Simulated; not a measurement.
**CdH2Se2 (built on the sites of a database entry of CdH2O2): cost and accuracy of phonon frequencies**

Aim: how much do the phonons of CdH2Se2 (built on the sites of a database entry of CdH2O2) hang on the functional and the potentials, and what does each cost?

Program: an electronic-structure code. Level of theory: DFT PBEsol, scalar-relativistic, plane waves, PAW, in the first sound run; inputs show where later runs differ. Results are calculated unless marked as measured.

The structure was built from a prototype and need not be the compound's stable phase.

**1. Starting point**

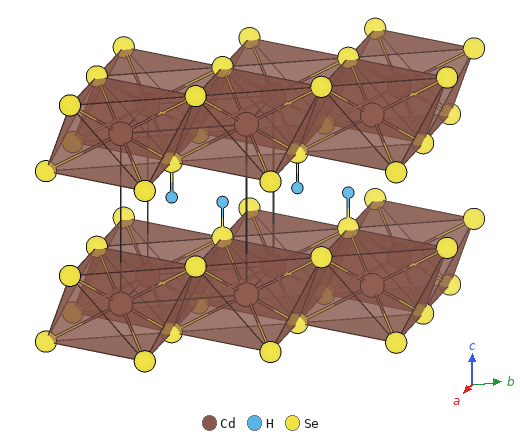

Start, viewed slightly off an axis; cadmium brown, hydrogen blue, selenium yellow. 1×2×1 cells are drawn. Some periodic images of atoms are drawn too.

**2. Rough relaxation**

A rough relaxation comes first, because large forces or stress need no tight tolerances yet.

input.yaml

```yaml
crystal:
  lattice:
    - [4.10949, 0.0, 0.0]
    - [-2.05475, 3.55893, 0.0]
    - [0.0, 0.0, 5.42744]
  atoms:
    - { symbol: Cd, position: [0.0, 0.0, 0.0] }
    - { symbol: H, position: [0.66666667, 0.33333333, 0.55096072] }
    - { symbol: H, position: [0.33333333, 0.66666667, 0.44903928] }
    - { symbol: Se, position: [0.66666667, 0.33333333, 0.759372] }
    - { symbol: Se, position: [0.33333333, 0.66666667, 0.240628] }
kpoints:
  mp_grid: { grid: [6, 6, 4] }
hamiltonian:
  xc: pbesol
scf:
  occupations: { method: gaussian, width: 0.1 }
output:
  forces: true
  stress: true
  eigenvalues: true
relax:
  adjacent_minimum: "off"
  f_tol: 0.05
  max_steps: 80
  cell: { stress_tol: 0.5 }
```

Command:

```console
$ dft run input.yaml --threads 8 --pin off --max-ram 14336MiB --backend cpu --events-out ev --progress --plain --runs-dir out
```

Numbers of over 12 decimals in the logs are rounded to 6 here.

The program printed:

```text
The last accepted step is kept in <dir> (removed where the run ends without a failure and the disk answers)
Engine: dft, aarch64-unknown-linux-gnu
Pseudopotentials: kind: paw
Pseudopotential: Cd, paw, valence charge 20, recommended cutoff 420 eV (normal), Cd.paw
Pseudopotential: H, paw, valence charge 1, recommended cutoff 420 eV (normal), H.paw
[...]
cell:  # Å, volume = 94.8895 Å³
    - [4.310128, 3.027688673668436e-6, 4.122282071349907e-17]
    - [-2.155067, 3.732679, -2.061141035674954e-17]
    - [5.444329046757154e-17, 0, 5.898033]
  atoms:
    - { symbol: Cd, position: [0, 0, 1.0227870088155343e-18] }
    - { symbol: H, position: [0.666667, 0.333333, 0.529564] }
    - { symbol: H, position: [0.333333, 0.666667, 0.470436] }
    - { symbol: Se, position: [0.666667, 0.333333, 0.781774] }
    - { symbol: Se, position: [0.333333, 0.666667, 0.218226] }
[key lines of the parts left out:]
SCF converged after 7 iterations
Free energy (F): -19064.445396 eV
Fermi energy:    6.670926 eV
P = ⅓ Tr σ = 0.2253 GPa (2.253 kbar)
```

The job ended after 4.2 s (8 threads of Arm Neoverse V2, shared host; peak memory 0.51 GiB; 26 s of CPU time).

Relaxation path:

| step | energy less that of the first step (eV) | largest force component (eV/Å) | pressure (GPa) | volume (Å³) |
| --- | --- | --- | --- | --- |
| 1 | 0.0000 | 17.1699 | 32.34 | 79.38 |
| 2 | -4.0861 | 4.6773 | 7.01 | 91.50 |
| 3 | -4.5245 | 1.7613 | 4.59 | 96.98 |
| 4 | -4.7044 | 0.4158 | -0.32 | 96.02 |
| 5 | -4.7266 | 0.1166 | 0.35 | 94.18 |
| 6 | -4.7308 | 0.0202 | 0.21 | 94.89 |
| 7* | -4.7393 | 0.0108 | 0.23 | 94.89 |

Relaxation steps marked * repeat the geometry before them on a plane-wave basis chosen anew for their cell, so energy and pressure can jump there.

The run keeps the 12 symmetry operations that it works with, so distortions that break them were not tested.

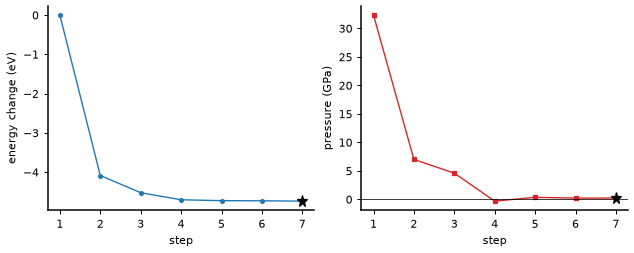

Energy and pressure along the relaxation. Stars mark steps on a basis chosen anew.

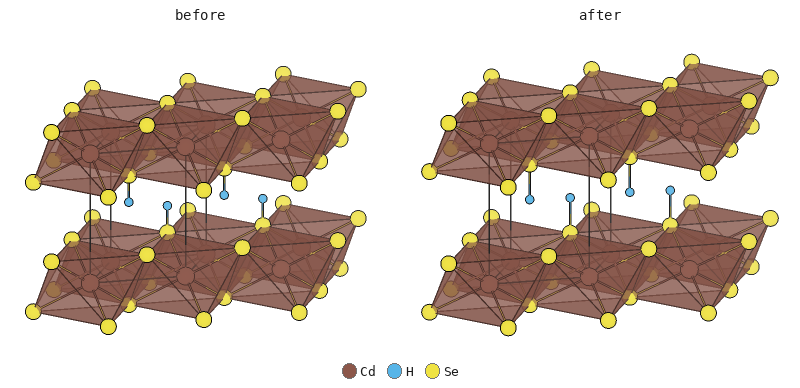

The structure before and after the relaxation, drawn at the same scale.

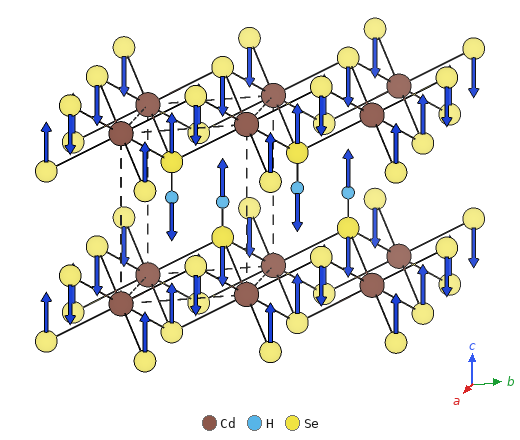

Displacements in the relaxation, exaggerated, measured against the changing cell; the longest in the cell stands for 0.13 Å. 1×2×1 cells are drawn. Some periodic images of atoms are drawn too.

| conventional cell, symmetrised | before | after | change |
| --- | --- | --- | --- |
| a (Å) | 4.109 | 4.310 | +4.9 % |
| b (Å) | 4.109 | 4.310 | +4.9 % |
| c (Å) | 5.427 | 5.898 | +8.7 % |
| volume (Å³/atom) | 15.88 | 18.98 | +19.5 % |

The atoms that moved most (Å, as changes of fractional coordinates times the final cell):

| atom | dx | dy | dz | length |
| --- | --- | --- | --- | --- |
| Se5 | 0.000 | 0.000 | -0.132 | 0.132 |
| Se4 | 0.000 | 0.000 | 0.132 | 0.132 |
| H3 | 0.000 | 0.000 | 0.126 | 0.126 |
| H2 | 0.000 | 0.000 | -0.126 | 0.126 |

A gap read on the k-mesh alone can miss the band edges.

Numbers from this step:

* pressure: 0.2253 GPa
* gap on the k-mesh: 0.9443 eV
* volume per atom: 18.98 Å³
* direct gap on mesh: 1.641 eV

In this step the volume went from 15.88 to 18.98 Å³/atom.

**3. Relaxation**

Harmonic phonons are second derivatives at a point where the forces vanish, and they are wanted at zero stress, so atoms and cell are relaxed first.

input.yaml

```yaml
crystal:
  lattice:
    - [4.3101284224, 3.0277e-06, 0.0]
    - [-2.1550668333, 3.7326791936, 0.0]
    - [0.0, 0.0, 5.8980332075]
  atoms:
    - { symbol: Cd, position: [0.0, 0.0, 0.0] }
    - { symbol: H, position: [0.6666666667, 0.3333333333, 0.5295636451] }
    - { symbol: H, position: [0.3333333333, 0.6666666667, 0.4704363549] }
    - { symbol: Se, position: [0.6666666667, 0.3333333333, 0.7817738814] }
    - { symbol: Se, position: [0.3333333333, 0.6666666667, 0.2182261186] }
kpoints:
  mp_grid: { grid: [6, 6, 4] }
hamiltonian:
  xc: pbesol
scf:
  occupations: { method: gaussian, width: 0.02 }
output:
  forces: true
  stress: true
  eigenvalues: true
relax:
  adjacent_minimum: "off"
  f_tol: 0.005
  max_steps: 80
  cell: { stress_tol: 0.05 }
```

The program printed:

```text
[...]
Crystal: 5 atoms, lattice volume = 94.890 Å³
Basis set: ecut = 420 eV, 1861 PW (Γ), exchange–correlation on 60×60×80 points (8 copies of the dense FFT grid, shifted against one another)
Bands: 33, of which v1, the nominal top of the filled ones, is band 27 counted from 1 (26 counted from 0)
Symmetry: 12 space group operations
[...]
k-points: 24 of 144
[...]
cell:  # Å, volume = 95.5023 Å³
    - [4.323202, 3.0369041566128223e-6, 0]
    - [-2.161604, 3.744002, -4.715168601683558e-19]
    - [0, -7.450471779021451e-19, 5.900275]
  atoms:
    - { symbol: Cd, position: [0, 0, 0] }
    - { symbol: H, position: [0.666667, 0.333333, 0.530093] }
    - { symbol: H, position: [0.333333, 0.666667, 0.469907] }
    - { symbol: Se, position: [0.666667, 0.333333, 0.782330] }
    - { symbol: Se, position: [0.333333, 0.666667, 0.217670] }
[key lines of the parts left out:]
SCF converged after 5 iterations
Free energy (F): -19064.445854 eV
Fermi energy:    6.573532 eV
P = ⅓ Tr σ = -0.0031 GPa (-0.031 kbar)
```

Wall time 3.6 s (8 threads); peak memory 0.51 GiB.

Step by step:

| step | energy less that of the first step (eV) | largest force component (eV/Å) | pressure (GPa) | volume (Å³) |
| --- | --- | --- | --- | --- |
| 1 | 0.0000 | 0.0108 | 0.23 | 94.89 |
| 2 | 0.0000 | 0.0126 | -0.10 | 95.79 |
| 3 | -0.0002 | 0.0071 | 0.02 | 95.54 |
| 4 | -0.0003 | 0.0087 | 0.00 | 95.39 |
| 5 | -0.0002 | 0.0023 | 0.00 | 95.50 |
| 6* | -0.0005 | 0.0024 | 0.00 | 95.50 |

Relaxation steps marked * repeat the geometry before them on a plane-wave basis chosen anew for their cell, so energy and pressure can jump there. Relaxation step 4 was tried and not accepted.

The run keeps the 12 symmetry operations that it works with, so distortions that break them were not tested.

| conventional cell, symmetrised | before | after | change |
| --- | --- | --- | --- |
| a (Å) | 4.310 | 4.323 | +0.3 % |
| b (Å) | 4.310 | 4.323 | +0.3 % |
| c (Å) | 5.898 | 5.900 | +0.0 % |
| volume (Å³/atom) | 18.98 | 19.10 | +0.6 % |

The relaxed structure:

```xyz
5
Lattice="4.3232 0.0000 0.0000 -2.1616 3.7440 0.0000 0.0000 0.0000 5.9003" Properties=species:S:1:pos:R:3 pbc="T T T"
Cd    0.0000    0.0000    0.0000
H     2.1616    1.2480    3.1277
H     0.0000    2.4960    2.7726
Se    2.1616    1.2480    4.6160
Se    0.0000    2.4960    1.2843
```

This step gave:

```yaml
pressure: -0.003090 GPa
gap_on_the_k_mesh: 0.9215 eV
volume_per_atom: 19.10 Å³
direct_gap_on_mesh: 1.625 eV
```

In this step the volume went from 18.98 to 19.10 Å³/atom.

**4. Relaxing to small forces for the phonons**

Phonons need a cell at rest on their own settings, so the relaxation is repeated with tight tolerances on forces and stress on the k mesh and occupations of the first response run.

input.yaml

```yaml
crystal:
  lattice:
    - [4.323202381, 3.0369e-06, 0.0]
    - [-2.1616038205, 3.7440015692, 0.0]
    - [0.0, 0.0, 5.9002750055]
  atoms:
    - { symbol: Cd, position: [0.0, 0.0, 0.0] }
    - { symbol: H, position: [0.6666666667, 0.3333333333, 0.5300927479] }
    - { symbol: H, position: [0.3333333333, 0.6666666667, 0.4699072521] }
    - { symbol: Se, position: [0.6666666667, 0.3333333333, 0.7823298459] }
    - { symbol: Se, position: [0.3333333333, 0.6666666667, 0.2176701541] }
kpoints:
  mp_grid: { grid: [6, 6, 4] }
hamiltonian:
  xc: pbesol
scf:
  occupations: { method: fixed }
output:
  forces: true
  stress: true
  eigenvalues: true
relax:
  adjacent_minimum: "off"
  f_tol: 0.001
  max_steps: 60
  cell: { stress_tol: 0.01 }
```

The program printed:

```text
[...]
Crystal: 5 atoms, lattice volume = 95.502 Å³
Basis set: ecut = 420 eV, 1873 PW (Γ), exchange–correlation on 60×60×80 points (8 copies of the dense FFT grid, shifted against one another)
Bands: 33, of which v1, the nominal top of the filled ones, is band 27 counted from 1 (26 counted from 0)
Symmetry: 12 space group operations
[...]
k-points: 24 of 144
[...]
cell:  # Å, volume = 95.4975 Å³
    - [4.323203, 3.0368814497962898e-6, 0]
    - [-2.161604, 3.744002, 0]
    - [0, 0, 5.899976]
  atoms:
    - { symbol: Cd, position: [0, 0, 0] }
    - { symbol: H, position: [0.666667, 0.333333, 0.530072] }
    - { symbol: H, position: [0.333333, 0.666667, 0.469928] }
    - { symbol: Se, position: [0.666667, 0.333333, 0.782306] }
    - { symbol: Se, position: [0.333333, 0.666667, 0.217694] }
[key lines of the parts left out:]
SCF converged after 5 iterations
Free energy (F): -19064.445854 eV
Fermi energy:    6.113095 eV
P = ⅓ Tr σ = -0.0012 GPa (-0.012 kbar)
```

The job ended after 2.5 s (8 threads; peak memory 0.5 GiB; 16 s of CPU time).

Little changed from the start: no atom moved by 0.005 Å and no cell edge by 0.1 %.

Numbers from this step:

| Item | Value |
| --- | --- |
| pressure | -0.001229 GPa |
| gap on the k-mesh | 0.9216 eV |

The largest force component left is 0.32 meV/Å and the pressure is -0.001 GPa, within the tolerances set. The cell now holds 19.10 Å³/atom.

(Continued in part 2 of 4.)

[Logs are printed without paths, hosts, clocks, repeated set-up lines and the standing remarks that a program may print on its own settings, such as how far it seeks lower states.]

[Hosts, paths, dates, database ids (printed as entryN), source tags and the programs' standing remarks are cut or masked in the printed files.]
